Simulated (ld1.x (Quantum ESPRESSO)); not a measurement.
# Yb: generating and testing a PAW potential

Do these settings give a usable potential? It is generated, then checked for transferability, scattering, ghosts and hardness.

Method: ld1.x (Quantum ESPRESSO) 7.5, PBE, scalar-relativistic.

## Step 1: The atom and the settings

Typed settings, in words:

```
element                 : ytterbium (Yb, Z = 70)
type                    : PAW
frozen core             : [Kr] 4d10
valence charge          : 24
reference configuration : 4f14 5s2 5p6 5d0 6s2 6p0
partial waves           : 5s (bound): rcut 1.90, rcutus 2.40 bohr; 6s (bound): rcut 1.90, rcutus 2.40 bohr; 5p (bound): rcut 1.95, rcutus 2.15 bohr; 6p (bound, empty): rcut 1.95, rcutus 2.15 bohr; 5d (bound, empty): rcut 2.05, rcutus 2.20 bohr; 5d channel at 4.25 Ry: rcut 2.05, rcutus 2.20 bohr; 4f (bound): rcut 0.90, rcutus 1.25 bohr; 4f channel at 4.4 Ry: rcut 0.90, rcutus 1.25 bohr
local potential         : all-electron potential smoothed inside 1.05 bohr (lloc = -2)
core correction         : Bessel-smoothed model core inside 0.90 bohr
augmentation charge     : PSQ, inside the norm-conserving radii
```

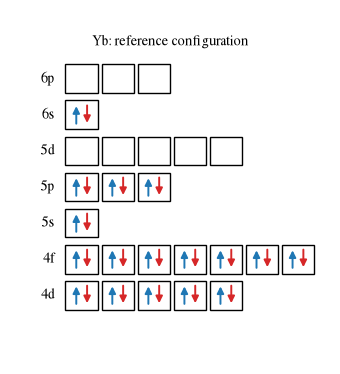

The outer shells as boxes. The arrows follow Hund's rule for the drawing; the calculation itself is spin-unpolarised.

## Step 2: Generation

Input file Yb.in:

```
 &input
   title='Yb', zed=70., rel=1, dft='PBE', iswitch=3,
   config='[Xe] 4f14 5d0 6s2 6p0',
   nld=4, rlderiv=2.60, eminld=-6.0, emaxld=5.0, deld=0.02
 /
 &inputp
   pseudotype=3, lpaw=.true., tm=.true., lloc=-2, rcloc=1.05,
   nlcc=.true., new_core_ps=.true., rcore=0.90,
   which_augfun='PSQ', rmatch_augfun_nc=.true.,
   file_pseudopw='Yb.UPF', file_wfcaegen='ae.wfc', file_wfcncgen='nc.wfc', file_beta='beta', file_chi='chi', file_wfcusgen='us.wfc'
 /
8
5S  1  0   2.00   0.00  1.90  2.40  0.0
6S  2  0   2.00   0.00  1.90  2.40  0.0
5P  2  1   6.00   0.00  1.95  2.15  0.0
6P  3  1   0.00   0.00  1.95  2.15  0.0
5D  3  2   0.00   0.00  2.05  2.20  0.0
5D  3  2   0.00   4.25  2.05  2.20  0.0
4F  4  3  14.00   0.00  0.90  1.25  0.0
4F  4  3   0.00   4.40  0.90  1.25  0.0
 &test
   configts(1)='4f14 5s2 5p6 5d0 6s2 6p0'
 /
```

Launch:

```sh
$ ld1.x < Yb.in > Yb.out
```

What the program wrote to Yb.out (without the banner and most projector matrices):

```text
     Program LD1 v.7.5
     --------------------------- All-electron run ----------------------------

     Yb
     scalar relativistic calculation

     atomic number is 70.00
     dft =PBE   lsd =0 sic =0 latt =0  beta=0.20 tr2=1.0E-14
     Exchange-correlation= PBE
                           (   1   4   3   4   0   0   0)
     mesh =1269 r(mesh) =  99.63413 a.u. xmin = -7.00 dx = 0.01250
     1 Ry =  13.60569312 eV, c = 137.03599908

     n l     nl                  e(Ry)          e(Ha)          e(eV)
     1 0     1S 1( 2.00)     -4501.4844     -2250.7422    -61245.8154
     2 0     2S 1( 2.00)      -762.6556      -381.3278    -10376.4579
     2 1     2P 1( 6.00)      -672.0889      -336.0445     -9144.2359
     3 0     3S 1( 2.00)      -171.9014       -85.9507     -2338.8370
     3 1     3P 1( 6.00)      -144.6057       -72.3028     -1967.4603
     4 0     4S 1( 2.00)       -33.8182       -16.9091      -460.1197
     4 1     4P 1( 6.00)       -24.8609       -12.4305      -338.2503
     3 2     3D 1(10.00)      -111.3992       -55.6996     -1515.6638
     5 0     5S 1( 2.00)        -4.0368        -2.0184       -54.9231
     5 1     5P 1( 6.00)        -2.0154        -1.0077       -27.4211
     4 2     4D 1(10.00)       -13.0777        -6.5388      -177.9311
     4 3     4F 1(14.00)        -0.2214        -0.1107        -3.0118
     5 2     5D 1( 0.00)        -0.0489        -0.0245        -0.6658
     6 0     6S 1( 2.00)        -0.2880        -0.1440        -3.9184
     6 1     6P 1( 0.00)        -0.0813        -0.0406        -1.1057

     final scf error:  2.3E-15 reached in  38 iterations

     Etot =  -28119.618122 Ry,  -14059.809061 Ha, -382586.894903 eV

     Ekin =   30648.268580 Ry,   15324.134290 Ha,  416990.937056 eV
     Encl =  -69224.606105 Ry,  -34612.303052 Ha, -941848.747218 eV
     Eh   =   11042.278697 Ry,    5521.139348 Ha,  150237.855324 eV
     Exc  =    -585.559294 Ry,    -292.779647 Ha,   -7966.940066 eV

     normalization and overlap integrals

     s(1S/1S) =  1.000000  <r> =   0.0197  <r2> =    0.0005  r(max) =   0.0123
     s(2S/2S) =  1.000000  <r> =   0.0833  <r2> =    0.0082  r(max) =   0.0708
     s(2P/2P) =  1.000000  <r> =   0.0741  <r2> =    0.0067  r(max) =   0.0572
     s(3S/3S) =  1.000000  <r> =   0.2167  <r2> =    0.0537  r(max) =   0.1997
     s(3P/3P) =  1.000000  <r> =   0.2162  <r2> =    0.0542  r(max) =   0.1972
     s(4S/4S) =  1.000000  <r> =   0.4879  <r2> =    0.2688  r(max) =   0.4557
     s(4P/4P) =  1.000000  <r> =   0.5182  <r2> =    0.3057  r(max) =   0.4790
     s(3D/3D) =  1.000000  <r> =   0.1961  <r2> =    0.0451  r(max) =   0.1595
     s(5S/5S) =  1.000000  <r> =   1.2082  <r2> =    1.6466  r(max) =   1.0661
     s(5P/5P) =  1.000000  <r> =   1.4508  <r2> =    2.4071  r(max) =   1.2386
     s(4D/4D) =  1.000000  <r> =   0.5600  <r2> =    0.3644  r(max) =   0.4912
     s(4F/4F) =  1.000001  <r> =   0.7913  <r2> =    0.8865  r(max) =   0.4851
     s(5D/5D) =  1.000000  <r> =   3.9147  <r2> =   20.6167  r(max) =   2.1202
     s(6S/6S) =  1.000000  <r> =   3.9257  <r2> =   17.6385  r(max) =   3.2838
     s(6P/6P) =  1.000000  <r> =   5.8547  <r2> =   39.8916  r(max) =   4.6600

     ------------------------ End of All-electron run ------------------------

     --------------------- Generating PAW atomic setup --------------------

      Generating local potential from pseudized AE potential:
      Matching radius rcloc =   1.0500
      Enforcing V''(0)=0 (lloc=-2)

      Local pseudo, rcloc= 1.053 Estimated cut-off energy=    28.63 Ry

      Computing core charge for nlcc:

       r > 0.91 : true rho core
      Core charge pseudized with two Bessel functions
      Integrated core pseudo-charge :  17.67
      Wfc-us  5S rcutus= 2.402  Estimated cut-off energy=    10.01 Ry
      Wfc-us  6S rcutus= 2.402  Estimated cut-off energy=    20.41 Ry
      Wfc-us  5P rcutus= 2.174  Estimated cut-off energy=    17.81 Ry
      Wfc-us  6P rcutus= 2.174  Estimated cut-off energy=    32.20 Ry
      Wfc-us  5D rcutus= 2.174  Estimated cut-off energy=    23.47 Ry
      Wfc-us  5D rcutus= 2.174  Estimated cut-off energy=    44.53 Ry
      Wfc-us  4F rcutus= 1.254  Estimated cut-off energy=   101.08 Ry
      Wfc-us  4F rcutus= 1.254  Estimated cut-off energy=    87.68 Ry

     Required augmentation: PSQ   radius:    2.400000

     Q pseudized with Bessel functions
     Expected ecutrho=     844.6098 due to l1=  3   l2=  3

     Estimated PAW energy =-1011.418051 Ryd

     The PAW screened D coefficients
     4.43043     6.45797     0.00000     0.00000     0.00000     0.00000
     0.00000     0.00000
     6.45797     5.78920     0.00000     0.00000     0.00000     0.00000
     0.00000     0.00000
     0.00000     0.00000     1.83377     0.96301     0.00000     0.00000
     0.00000     0.00000
     0.00000     0.00000     0.96301     0.34544     0.00000     0.00000
     0.00000     0.00000
     0.00000     0.00000     0.00000     0.00000     0.14992     0.52654
     0.00000     0.00000
     0.00000     0.00000     0.00000     0.00000     0.52654     0.75875
     0.00000     0.00000
     0.00000     0.00000     0.00000     0.00000     0.00000     0.00000
    -2.46175     0.13141
     0.00000     0.00000     0.00000     0.00000     0.00000     0.00000
     0.13141     1.05424

     The PAW descreened D coefficients (US)
     6.39092     1.61252     0.00000     0.00000     0.00000     0.00000
     0.00000     0.00000
     1.61252    -0.95318     0.00000     0.00000     0.00000     0.00000
     0.00000     0.00000
     0.00000     0.00000     3.13015     0.13805     0.00000     0.00000
     0.00000     0.00000
     0.00000     0.00000     0.13805    -0.40244     0.00000     0.00000
     0.00000     0.00000
     0.00000     0.00000     0.00000     0.00000     0.62888    -0.81394
     0.00000     0.00000
     0.00000     0.00000     0.00000     0.00000    -0.81394    -2.81246
     0.00000     0.00000
     0.00000     0.00000     0.00000     0.00000     0.00000     0.00000
    11.21926     8.45002
     0.00000     0.00000     0.00000     0.00000     0.00000     0.00000
     8.45002     6.74781

     ------------------- End of pseudopotential generation -------------------

     [... the all-electron block is printed once more ...]


     Computing logarithmic derivative in   2.60589
     Computing logarithmic derivative in   2.60589
     Computing the partial wave expansion
     R is outside the sphere for l=    0 j= 0.00
     R is outside the sphere for l=    0 j= 0.00
     R is outside the sphere for l=    1 j= 0.00
     R is outside the sphere for l=    1 j= 0.00
     R is outside the sphere for l=    2 j= 0.00
     R is outside the sphere for l=    2 j= 0.00
     R is outside the sphere for l=    3 j= 0.00
     R is outside the sphere for l=    3 j= 0.00

     ---------------------- Testing the pseudopotential ----------------------

     Yb
     scalar relativistic calculation

     atomic number is 70.00   valence charge is 24.00
     dft = SLA  PW   PBX  PBC   lsd =0 sic =0 latt =0  beta=0.20 tr2=1.0E-14
     mesh =1269 r(mesh) =  99.63413 xmin = -7.00 dx = 0.01250

     n l     nl             e AE (Ry)        e PS (Ry)    De AE-PS (Ry)
     4 3     4F   1(14.00)       -0.22136       -0.22170        0.00034
     1 0     5S   1( 2.00)       -4.03678       -4.03704        0.00026
     2 1     5P   1( 6.00)       -2.01541       -2.01565        0.00023
     3 2     5D   1( 0.00)       -0.04894       -0.04905        0.00012
     2 0     6S   1( 2.00)       -0.28800       -0.28810        0.00010
     3 1     6P   1( 0.00)       -0.08127       -0.08134        0.00007

     eps = 7.5E-15  iter = 19

     Etot =  -28119.618122 Ry,  -14059.809061 Ha, -382586.894903 eV
     Etotps = -1011.418086 Ry,    -505.709043 Ha,  -13761.044101 eV

     Ekin =     892.303224 Ry,     446.151612 Ha,   12140.403844 eV
     Encl =   -1797.788868 Ry,    -898.894434 Ha,  -24460.163633 eV
     Ehrt =     479.626305 Ry,     239.813153 Ha,    6525.648321 eV
     Ecxc =    -585.558748 Ry,    -292.779374 Ha,   -7966.932632 eV
     (Ecc =     -58.842782 Ry,     -29.421391 Ha,    -800.596835 eV)

     ---------------------- End of pseudopotential test ----------------------
```

Wall time 2 s (1 thread of Neoverse-V2, shared host). (Generation and the later configuration tests together.)

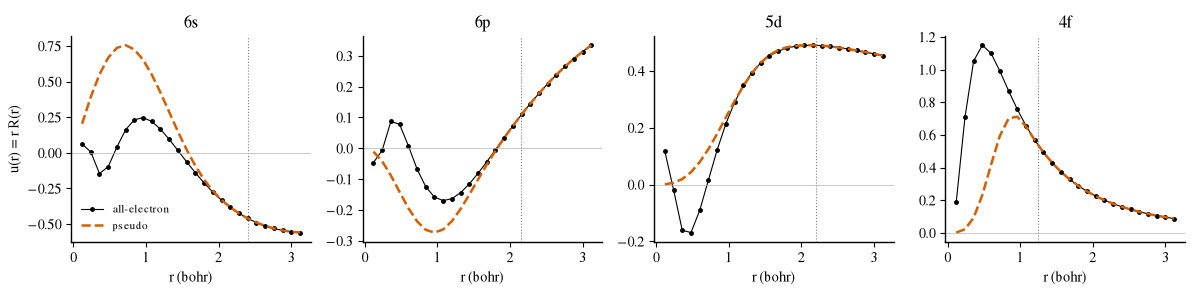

All-electron and pseudo partial waves (6s, 6p, 5d, 4f), with the matching radii dotted. The curves join 26 sampled radii, too few to resolve the innermost nodes.

## Step 3: Transferability test

Input file Yb.test.in:

```
 &input
   title='Yb', zed=70., rel=1, dft='PBE', iswitch=2,
   config='[Xe] 4f14 5d0 6s2 6p0'
 /
 &test
   file_pseudo='Yb.UPF', nconf=8,
   configts(1)='4f14 5s2 5p6 5d0 6s2 6p0',
   configts(2)='4f14 5s2 5p6 5d0 6s1 6p0',
   configts(3)='4f14 5s2 5p6 5d0 6s0 6p0',
   configts(4)='4f13 5s2 5p6 5d0 6s0 6p0',
   configts(5)='4f14 5s2 5p6 5d0.5 6s1.5 6p0',
   configts(6)='4f14 5s2 5p6 5d1 6s1 6p0',
   configts(7)='4f14 5s2 5p6 5d0 6s0 6p1',
   configts(8)='4f14 5s2 5p6 5d1 6s0 6p0'
 /
```

Launch:

```sh
$ ld1.x < Yb.test.in > Yb.test.out
```

Yb.test.out, the pseudopotential blocks:

```text
     ---------------------- Testing the pseudopotential ----------------------

     Yb
     scalar relativistic calculation

     atomic number is 70.00   valence charge is 24.00
     dft =SLA  PW   PBX  PBC   lsd =0 sic =0 latt =0  beta=0.20 tr2=1.0E-14
     mesh =1269 r(mesh) =  99.63413 xmin = -7.00 dx = 0.01250

     n l     nl             e AE (Ry)        e PS (Ry)    De AE-PS (Ry)
     4 3     4F   1(14.00)       -0.22136       -0.22170        0.00034
     1 0     5S   1( 2.00)       -4.03678       -4.03704        0.00026
     2 1     5P   1( 6.00)       -2.01541       -2.01565        0.00023
     3 2     5D   1( 0.00)       -0.04894       -0.04905        0.00012
     2 0     6S   1( 2.00)       -0.28800       -0.28810        0.00010
     3 1     6P   1( 0.00)       -0.08127       -0.08134        0.00007

     eps = 7.6E-15  iter = 19

     Etot =  -28119.618122 Ry,  -14059.809061 Ha, -382586.894904 eV
     Etotps = -1011.418086 Ry,    -505.709043 Ha,  -13761.044101 eV

     Ekin =     892.303224 Ry,     446.151612 Ha,   12140.403844 eV
     Encl =   -1797.788868 Ry,    -898.894434 Ha,  -24460.163633 eV
     Ehrt =     479.626305 Ry,     239.813153 Ha,    6525.648321 eV
     Ecxc =    -585.558748 Ry,    -292.779374 Ha,   -7966.932632 eV
     (Ecc =     -58.842782 Ry,     -29.421391 Ha,    -800.596835 eV)

     ---------------------- End of pseudopotential test ----------------------

     ---------------------- Testing the pseudopotential ----------------------

     Yb
     [...]
     n l     nl             e AE (Ry)        e PS (Ry)    De AE-PS (Ry)
     4 3     4F   1(14.00)       -0.71593       -0.71488       -0.00105
     1 0     5S   1( 2.00)       -4.53711       -4.53490       -0.00221
     2 1     5P   1( 6.00)       -2.51482       -2.51239       -0.00243
     3 2     5D   1( 0.00)       -0.47471       -0.47360       -0.00110
     2 0     6S   1( 1.00)       -0.68165       -0.68135       -0.00031
     3 1     6P   1( 0.00)       -0.40642       -0.40586       -0.00057

     eps = 4.6E-15  iter = 12

     Etot =  -28119.138079 Ry,  -14059.569039 Ha, -382580.363581 eV
     Etotps = -1010.937957 Ry,    -505.468978 Ha,  -13754.511603 eV
     dEtot_ae =       0.480043 Ry
     dEtot_ps =       0.480130 Ry,   Delta E=      -0.000086 Ry

     [...]
     ---------------------- End of pseudopotential test ----------------------

     ---------------------- Testing the pseudopotential ----------------------

     Yb
     [...]
     n l     nl             e AE (Ry)        e PS (Ry)    De AE-PS (Ry)
     4 3     4F   1(14.00)       -1.29606       -1.29595       -0.00012
     1 0     5S   1( 2.00)       -5.12455       -5.12525        0.00070
     2 1     5P   1( 6.00)       -3.09810       -3.09861        0.00051
     3 2     5D   1( 0.00)       -0.98342       -0.98357        0.00016
     2 0     6S   1( 0.00)       -1.12126       -1.12318        0.00192
     3 1     6P   1( 0.00)       -0.76823       -0.76846        0.00023

     eps = 4.3E-15  iter = 10

     Etot =  -28118.238053 Ry,  -14059.119027 Ha, -382568.118113 eV
     Etotps = -1010.037277 Ry,    -505.018639 Ha,  -13742.257239 eV
     dEtot_ae =       1.380069 Ry
     dEtot_ps =       1.380809 Ry,   Delta E=      -0.000740 Ry

     [...]
     ---------------------- End of pseudopotential test ----------------------
```

5 tests gave no usable energy difference (4f13 5s2 5p6 5d0 6s0 6p0; 4f14 5s2 5p6 5d0.5 6s1.5 6p0; 4f14 5s2 5p6 5d1 6s1 6p0; 4f14 5s2 5p6 5d0 6s0 6p1; others); the test run stopped with "negative rho".

The tests as a table, with energies relative to 4f14 5s2 5p6 5d0 6s2 6p0.

| valence configuration | charge | ΔE all-electron (eV) | error AE − PS (meV) |
| --- | --- | --- | --- |
| 4f14 5s2 5p6 5d0 6s1 6p0 | +1 | 6.531 | -1.2 |
| 4f14 5s2 5p6 5d0 6s0 6p0 | +2 | 18.777 | -10 |

## Step 4: Does it scatter like the atom?

Taken from the files of the generation run. The phase is arctan(r·u′/u) with u = r·R, unwrapped, with energies in Ry. A pole is an energy at which the radial function vanishes at the test radius. The pseudo phase is shifted by a multiple of π to meet the all-electron one at the reference energy. Levels narrower than the energy grid can be missing from the poles. Left out: s, p, where the overlap operator is not positive , so their phases aren't trusted. The last column is the largest difference on the grid between −1 and +1 Ry.

```tsv
channel	radius (bohr)	reference (Ry)	poles AE	poles PS	window around the reference with phases within 0.05 rad (Ry)	largest difference near zero (rad)
d	2.61	-0.05	1.14	1.14	the whole range	0.001
f	2.61	-0.22	-0.18, 4.57	-0.18, 4.58	the whole range	0.004
```

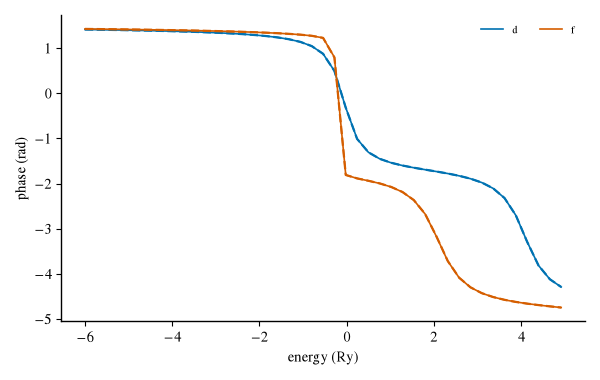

All-electron (solid) and pseudo (dashed) phases against energy.

## Step 5: Cutoff and ghost test in a Bessel basis

A separate test, outside the generator: the pseudo-atom's Hamiltonian at the reference potential is diagonalised in spherical Bessel functions j_l(qr) that vanish at 20 bohr, with q² up to the cutoff.

No cutoffs are read. The overlap operator is not positive in s, p (lowest eigenvalue -0.113), so the test is not defined there. The ghost test is not conclusive.

## Step 6: Summary of results

```
                                                quantity                                                     value
                                                 cutoffs                                            not determined
                                            bound ghosts                                            not determined
                            largest test error (AE − PS)  -10 meV, for 4f14 5s2 5p6 5d0 6s0 6p0 (5 tests unsolved)
largest phase difference near zero energy, channels read                                                 0.004 rad
         lowest eigenvalue of the overlap (Bessel basis)                                                -0.113 (p)
               density cutoff estimated by the generator                                                    845 Ry
```

**Reading.** The overlap operator is not positive definite in s, p, so a plane-wave run would break down once the basis is large enough. By total energies transferability is good where solved: the largest error is 10 meV on 18.8 eV, for 4f14 5s2 5p6 5d0 6s0 6p0. The test run broke off, so later configurations gave nothing; the verdict rests on few tests. No cutoffs are read. Ghosts could not be judged. Near zero energy the phases of the channels with partial waves that could be evaluated agree within 0.004 rad.
